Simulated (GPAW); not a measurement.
# Eigenchannels: one Au atom in a Si chain

The transmission of one Au atom in a Si chain is taken apart here into eigenchannels, independent ways through the junction (RPBE in GPAW, DZP basis). They are numbered by size at each energy, so that one number can stand for different waves at different energies. The atoms stand where they were built, without relaxation. Spin–orbit coupling is left out. Both spins are treated alike.

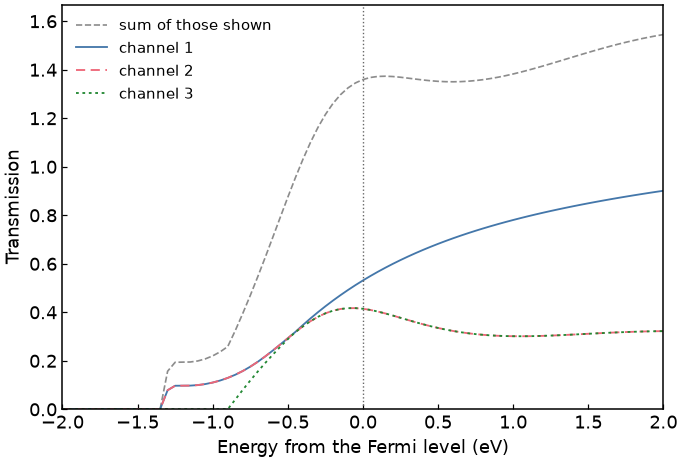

At the Fermi level channel 1, channel 2 and channel 3 pass 0.53, 0.41 and 0.41 of an electron wave for each spin. In this window channel 2 passes more than a tenth only from −1.05 eV on. The leads are straight, evenly spaced chains, which a free chain of such atoms needn't be.

Values given without a source come from calculations.

Run time: 53 s on 1 thread of Arm Neoverse N1, shared host (GPAW, transmission, RPBE, LCAO, Si10Au, 11 atoms, k-mesh 1×1×3, basis dzp, transverse mesh 1×1).
